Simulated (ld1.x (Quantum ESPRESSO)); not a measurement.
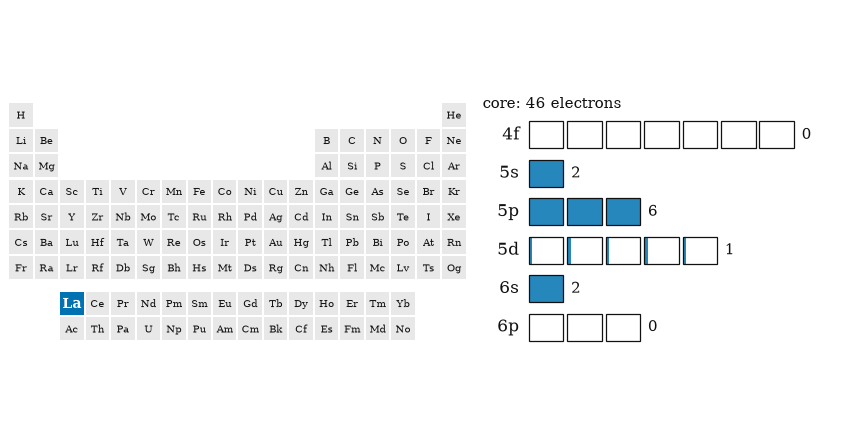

**Figure 1.** Left, the place of lanthanum in the periodic table; right, the valence shells of the reference configuration: a box for each of the 2l + 1 orbitals, shaded by the share of the shell that is filled, with the electron count at the right.

Run report: La, pseudopotential generation (part 1 of 2)

System: lanthanum (La, Z = 57), core [Kr] 4d10, reference valence 4f0 5s2 5p6 5d1 6s2 6p0, valence charge 11.
Method: PAW potential, PBE, scalar-relativistic, made with ld1.x (Quantum ESPRESSO) 7.5.

Input:
```
 &input
   title='La', zed=57., rel=1, dft='PBE', iswitch=3,
   config='[Xe] 4f0 5d1 6s2 6p0',
   nld=4, rlderiv=4.55, eminld=-5.0, emaxld=5.0, deld=0.02
 /
 &inputp
   pseudotype=3, lpaw=.true., tm=.true., lloc=-1, rcloc=2.70,
   nlcc=.true., new_core_ps=.true., rcore=1.00,
   which_augfun='PSQ', rmatch_augfun_nc=.true.,
   file_pseudopw='La.UPF', file_wfcaegen='ae.wfc', file_wfcncgen='nc.wfc', file_beta='beta', file_chi='chi', file_wfcusgen='us.wfc'
 /
8
5S  1  0   2.00   0.00  2.30  2.85  0.0
6S  2  0   2.00   0.00  2.30  2.85  0.0
5P  2  1   6.00   0.00  2.75  3.80  0.0
6P  3  1   0.00   0.00  2.75  3.80  0.0
5D  3  2   1.00   0.00  3.40  4.20  0.0
5D  3  2   0.00   1.20  3.40  4.20  0.0
4F  4  3   0.00   0.00  1.05  1.40  0.0
4F  4  3   0.00   2.55  1.05  1.40  0.0
 &test
   configts(1)='4f0 5s2 5p6 5d1 6s2 6p0'
 /
```

Input of the test run:
```
 &input
   title='La', zed=57., rel=1, dft='PBE', iswitch=2,
   config='[Xe] 4f0 5d1 6s2 6p0'
 /
 &test
   file_pseudo='La.UPF', nconf=8,
   configts(1)='4f0 5s2 5p6 5d1 6s2 6p0',
   configts(2)='4f0 5s2 5p6 5d1 6s1 6p0',
   configts(3)='4f0 5s2 5p6 5d1 6s0 6p0',
   configts(4)='4f0 5s2 5p6 5d0 6s0 6p0',
   configts(5)='4f0 5s2 5p6 5d1 6s1 6p1',
   configts(6)='4f0 5s2 5p6 5d2 6s0 6p0',
   configts(7)='4f0 5s2 5p6 5d1.5 6s1.5 6p0',
   configts(8)='4f0 5s1 5p6 5d1 6s2 6p0'
 /
```

Hardware: 1 CPU thread, shared host.

Launched with:
```bash
ld1.x < La.in > La.out
```

The program's output:
```
     Program LD1 v.7.5
     --------------------------- All-electron run ----------------------------

     La
     scalar relativistic calculation

     atomic number is 57.00
     dft =PBE   lsd =0 sic =0 latt =0  beta=0.20 tr2=1.0E-14
     Exchange-correlation= PBE
                           (   1   4   3   4   0   0   0)
     mesh =1253 r(mesh) = 100.17801 a.u. xmin = -7.00 dx = 0.01250
     1 Ry =  13.60569312 eV, c = 137.03599908

     n l     nl                  e(Ry)          e(Ha)          e(eV)
     1 0     1S 1( 2.00)     -2848.2624     -1424.1312    -38752.5841
     2 0     2S 1( 2.00)      -453.4136      -226.7068     -6169.0067
     2 1     2P 1( 6.00)      -406.3601      -203.1801     -5528.8112
     3 0     3S 1( 2.00)       -96.9800       -48.4900     -1319.4804
     3 1     3P 1( 6.00)       -81.9569       -40.9784     -1115.0800
     4 0     4S 1( 2.00)       -19.5843        -9.7922      -266.4581
     4 1     4P 1( 6.00)       -14.6996        -7.3498      -199.9978
     3 2     3D 1(10.00)       -60.3798       -30.1899      -821.5086
     5 0     5S 1( 2.00)        -2.8608        -1.4304       -38.9238
     5 1     5P 1( 6.00)        -1.6464        -0.8232       -22.4001
     4 2     4D 1(10.00)        -7.6327        -3.8164      -103.8486
     4 3     4F 1( 0.00)        -0.3194        -0.1597        -4.3451
     5 2     5D 1( 1.00)        -0.2271        -0.1136        -3.0902
     6 0     6S 1( 2.00)        -0.2704        -0.1352        -3.6794
     6 1     6P 1( 0.00)        -0.0994        -0.0497        -1.3518

     final scf error:  7.1E-15 reached in  24 iterations

     Etot =  -16986.577802 Ry,   -8493.288901 Ha, -231114.164786 eV

     Ekin =   17968.644727 Ry,    8984.322364 Ha,  244475.865997 eV
     Encl =  -41108.807198 Ry,  -20554.403599 Ha, -559313.815392 eV
     Eh   =    6559.768131 Ry,    3279.884065 Ha,   89250.192146 eV
     Exc  =    -406.183462 Ry,    -203.091731 Ha,   -5526.407536 eV

     normalization and overlap integrals

     s(1S/1S) =  1.000000  <r> =   0.0251  <r2> =    0.0009  r(max) =   0.0161
     s(2S/2S) =  1.000000  <r> =   0.1074  <r2> =    0.0136  r(max) =   0.0914
     s(2P/2P) =  1.000000  <r> =   0.0942  <r2> =    0.0108  r(max) =   0.0729
     s(3S/3S) =  1.000000  <r> =   0.2852  <r2> =    0.0929  r(max) =   0.2610
     s(3P/3P) =  1.000000  <r> =   0.2832  <r2> =    0.0930  r(max) =   0.2546
     s(4S/4S) =  1.000000  <r> =   0.6542  <r2> =    0.4827  r(max) =   0.6108
     s(4P/4P) =  1.000000  <r> =   0.6931  <r2> =    0.5459  r(max) =   0.6341
     s(3D/3D) =  1.000000  <r> =   0.2600  <r2> =    0.0797  r(max) =   0.2111
     s(5S/5S) =  1.000000  <r> =   1.5570  <r2> =    2.7222  r(max) =   1.4112
     s(5P/5P) =  1.000000  <r> =   1.8039  <r2> =    3.6867  r(max) =   1.5792
     s(4D/4D) =  1.000000  <r> =   0.7675  <r2> =    0.6831  r(max) =   0.6750
     s(4F/4F) =  1.000000  <r> =   1.1808  <r2> =    1.8762  r(max) =   0.7460
     s(5D/5D) =  1.000000  <r> =   3.0007  <r2> =   10.8668  r(max) =   2.2132
     s(6S/6S) =  1.000000  <r> =   4.4227  <r2> =   22.1303  r(max) =   3.8361
     s(6P/6P) =  1.000000  <r> =   5.9851  <r2> =   41.0268  r(max) =   4.9256

     ------------------------ End of All-electron run ------------------------

     --------------------- Generating PAW atomic setup --------------------

      Generating local potential from pseudized AE potential:
      Matching radius rcloc =   2.7000

      Local pseudo, rcloc= 2.670 Estimated cut-off energy=     3.52 Ry

      Computing core charge for nlcc:

       r > 1.01 : true rho core
      Core charge pseudized with two Bessel functions
      Integrated core pseudo-charge :  25.51
      Wfc-us  5S rcutus= 2.878  Estimated cut-off energy=     6.94 Ry
      Wfc-us  6S rcutus= 2.878  Estimated cut-off energy=    14.13 Ry
      Wfc-us  5P rcutus= 3.788  Estimated cut-off energy=     6.27 Ry
      Wfc-us  6P rcutus= 3.788  Estimated cut-off energy=    11.74 Ry
      Wfc-us  5D rcutus= 4.187  Estimated cut-off energy=     6.70 Ry
      Wfc-us  5D rcutus= 4.187  Estimated cut-off energy=     6.61 Ry
      Wfc-us  4F rcutus= 1.394  Estimated cut-off energy=    80.75 Ry
      Wfc-us  4F rcutus= 1.394  Estimated cut-off energy=   131.77 Ry

     Required augmentation: PSQ   radius:    4.200000

     Q pseudized with Bessel functions
     Expected ecutrho=     554.4308 due to l1=  2   l2=  3

     Estimated PAW energy = -457.874084 Ryd

     The PAW screened D coefficients
     1.71559     2.29845     0.00000     0.00000     0.00000     0.00000
     0.00000     0.00000
     2.29845     1.57620     0.00000     0.00000     0.00000     0.00000
     0.00000     0.00000
     0.00000     0.00000    -1.13194     0.65332     0.00000     0.00000
     0.00000     0.00000
     0.00000     0.00000     0.65332     0.86851     0.00000     0.00000
     0.00000     0.00000
     0.00000     0.00000     0.00000     0.00000    -0.13298     0.01197
     0.00000     0.00000
     0.00000     0.00000     0.00000     0.00000     0.01197     0.18409
     0.00000     0.00000
     0.00000     0.00000     0.00000     0.00000     0.00000     0.00000
    -4.42637    -3.16716
     0.00000     0.00000     0.00000     0.00000     0.00000     0.00000
    -3.16716    -4.50073

     The PAW descreened D coefficients (US)
     0.40753    -0.33578     0.00000     0.00000     0.00000     0.00000
     0.00000     0.00000
    -0.33578    -1.01503     0.00000     0.00000     0.00000     0.00000
     0.00000     0.00000
     0.00000     0.00000     1.82282     0.03979     0.00000     0.00000
     0.00000     0.00000
     0.00000     0.00000     0.03979    -2.40755     0.00000     0.00000
     0.00000     0.00000
     0.00000     0.00000     0.00000     0.00000     0.96116     0.97173
     0.00000     0.00000
     0.00000     0.00000     0.00000     0.00000     0.97173     0.91580
     0.00000     0.00000
     0.00000     0.00000     0.00000     0.00000     0.00000     0.00000
    -1.75445    -1.77734
     0.00000     0.00000     0.00000     0.00000     0.00000     0.00000
    -1.77734    -3.91240

     ------------------- End of pseudopotential generation -------------------

     --------------------------- All-electron run ----------------------------

     La
     scalar relativistic calculation

     atomic number is 57.00
     dft = SLA  PW   PBX  PBC   lsd =0 sic =0 latt =0  beta=0.20 tr2=1.0E-14
     Exchange-correlation=  SLA  PW   PBX  PBC
                           (   1   4   3   4   0   0   0)
     mesh =1253 r(mesh) = 100.17801 a.u. xmin = -7.00 dx = 0.01250
     1 Ry =  13.60569312 eV, c = 137.03599908

     n l     nl                  e(Ry)          e(Ha)          e(eV)
     1 0     1S 1( 2.00)     -2848.2624     -1424.1312    -38752.5841
     2 0     2S 1( 2.00)      -453.4136      -226.7068     -6169.0067
     2 1     2P 1( 6.00)      -406.3601      -203.1801     -5528.8112
     3 0     3S 1( 2.00)       -96.9800       -48.4900     -1319.4804
     3 1     3P 1( 6.00)       -81.9569       -40.9784     -1115.0800
     4 0     4S 1( 2.00)       -19.5843        -9.7922      -266.4581
     4 1     4P 1( 6.00)       -14.6996        -7.3498      -199.9978
     3 2     3D 1(10.00)       -60.3798       -30.1899      -821.5086
     5 0     5S 1( 2.00)        -2.8608        -1.4304       -38.9238
     5 1     5P 1( 6.00)        -1.6464        -0.8232       -22.4001
     4 2     4D 1(10.00)        -7.6327        -3.8164      -103.8486
     4 3     4F 1( 0.00)        -0.3194        -0.1597        -4.3451
     5 2     5D 1( 1.00)        -0.2271        -0.1136        -3.0902
     6 0     6S 1( 2.00)        -0.2704        -0.1352        -3.6794
     6 1     6P 1( 0.00)        -0.0994        -0.0497        -1.3518

     final scf error:  7.1E-15 reached in  24 iterations

     Etot =  -16986.577802 Ry,   -8493.288901 Ha, -231114.164786 eV

     Ekin =   17968.644727 Ry,    8984.322364 Ha,  244475.865997 eV
     Encl =  -41108.807198 Ry,  -20554.403599 Ha, -559313.815392 eV
     Eh   =    6559.768131 Ry,    3279.884065 Ha,   89250.192146 eV
     Exc  =    -406.183462 Ry,    -203.091731 Ha,   -5526.407536 eV

     normalization and overlap integrals

     s(1S/1S) =  1.000000  <r> =   0.0251  <r2> =    0.0009  r(max) =   0.0161
     s(2S/2S) =  1.000000  <r> =   0.1074  <r2> =    0.0136  r(max) =   0.0914
     s(2P/2P) =  1.000000  <r> =   0.0942  <r2> =    0.0108  r(max) =   0.0729
     s(3S/3S) =  1.000000  <r> =   0.2852  <r2> =    0.0929  r(max) =   0.2610
     s(3P/3P) =  1.000000  <r> =   0.2832  <r2> =    0.0930  r(max) =   0.2546
     s(4S/4S) =  1.000000  <r> =   0.6542  <r2> =    0.4827  r(max) =   0.6108
     s(4P/4P) =  1.000000  <r> =   0.6931  <r2> =    0.5459  r(max) =   0.6341
     s(3D/3D) =  1.000000  <r> =   0.2600  <r2> =    0.0797  r(max) =   0.2111
     s(5S/5S) =  1.000000  <r> =   1.5570  <r2> =    2.7222  r(max) =   1.4112
     s(5P/5P) =  1.000000  <r> =   1.8039  <r2> =    3.6867  r(max) =   1.5792
     s(4D/4D) =  1.000000  <r> =   0.7675  <r2> =    0.6831  r(max) =   0.6750
     s(4F/4F) =  1.000000  <r> =   1.1808  <r2> =    1.8762  r(max) =   0.7460
     s(5D/5D) =  1.000000  <r> =   3.0007  <r2> =   10.8668  r(max) =   2.2132
     s(6S/6S) =  1.000000  <r> =   4.4227  <r2> =   22.1303  r(max) =   3.8361
     s(6P/6P) =  1.000000  <r> =   5.9851  <r2> =   41.0268  r(max) =   4.9256

     ------------------------ End of All-electron run ------------------------

     Computing logarithmic derivative in   4.54132
     Computing logarithmic derivative in   4.54132
     Computing the partial wave expansion
     R is outside the sphere for l=    0 j= 0.00
     R is outside the sphere for l=    0 j= 0.00
     R is outside the sphere for l=    1 j= 0.00
     R is outside the sphere for l=    1 j= 0.00
     R is outside the sphere for l=    2 j= 0.00
     R is outside the sphere for l=    2 j= 0.00
     R is outside the sphere for l=    3 j= 0.00
     R is outside the sphere for l=    3 j= 0.00

     ---------------------- Testing the pseudopotential ----------------------

     La
     scalar relativistic calculation

     atomic number is 57.00   valence charge is 11.00
     dft = SLA  PW   PBX  PBC   lsd =0 sic =0 latt =0  beta=0.20 tr2=1.0E-14
     mesh =1253 r(mesh) = 100.17801 xmin = -7.00 dx = 0.01250

     n l     nl             e AE (Ry)        e PS (Ry)    De AE-PS (Ry)
     4 3     4F   1( 0.00)       -0.31936       -0.31930       -0.00006
     1 0     5S   1( 2.00)       -2.86085       -2.86080       -0.00004
     2 1     5P   1( 6.00)       -1.64638       -1.64634       -0.00003
     3 2     5D   1( 1.00)       -0.22713       -0.22711       -0.00001
     2 0     6S   1( 2.00)       -0.27043       -0.27042       -0.00000
     3 1     6P   1( 0.00)       -0.09935       -0.09935       -0.00000

     eps = 5.0E-16  iter =  6

     Etot =  -16986.577802 Ry,   -8493.288901 Ha, -231114.164786 eV
     Etotps =  -457.874083 Ry,    -228.937042 Ha,   -6229.694269 eV

     Ekin =     107.409686 Ry,      53.704843 Ha,    1461.383221 eV
     Encl =    -208.347895 Ry,    -104.173948 Ha,   -2834.717525 eV
     Ehrt =      49.247749 Ry,      24.623875 Ha,     670.049761 eV
     Ecxc =    -406.183623 Ry,    -203.091811 Ha,   -5526.409725 eV
     (Ecc =     -77.780898 Ry,     -38.890449 Ha,   -1058.263031 eV)

     ---------------------- End of pseudopotential test ----------------------
```

Output of the test run (extracts):
```
     ---------------------- Testing the pseudopotential ----------------------

     La
     scalar relativistic calculation

     atomic number is 57.00   valence charge is 11.00
     dft =SLA  PW   PBX  PBC   lsd =0 sic =0 latt =0  beta=0.20 tr2=1.0E-14
     mesh =1253 r(mesh) = 100.17801 xmin = -7.00 dx = 0.01250

     n l     nl             e AE (Ry)        e PS (Ry)    De AE-PS (Ry)
     4 3     4F   1( 0.00)       -0.31936       -0.31930       -0.00006
     1 0     5S   1( 2.00)       -2.86085       -2.86080       -0.00004
     2 1     5P   1( 6.00)       -1.64638       -1.64634       -0.00003
     3 2     5D   1( 1.00)       -0.22713       -0.22711       -0.00001
     2 0     6S   1( 2.00)       -0.27043       -0.27042       -0.00000
     3 1     6P   1( 0.00)       -0.09935       -0.09935       -0.00000

     eps = 5.0E-16  iter =  6

     Etot =  -16986.577802 Ry,   -8493.288901 Ha, -231114.164785 eV
     Etotps =  -457.874083 Ry,    -228.937042 Ha,   -6229.694268 eV

     Ekin =     107.409686 Ry,      53.704843 Ha,    1461.383221 eV
     Encl =    -208.347895 Ry,    -104.173948 Ha,   -2834.717525 eV
     Ehrt =      49.247749 Ry,      24.623875 Ha,     670.049761 eV
     Ecxc =    -406.183623 Ry,    -203.091811 Ha,   -5526.409725 eV
     (Ecc =     -77.780898 Ry,     -38.890449 Ha,   -1058.263031 eV)

     ---------------------- End of pseudopotential test ----------------------
```

(Continued in part 2.) Outcome of the run: generated, but the overlap operator is not positive, so unusable.

Run time: the calculation behind this took 1.7 s of wall time on one thread (processor not recorded).
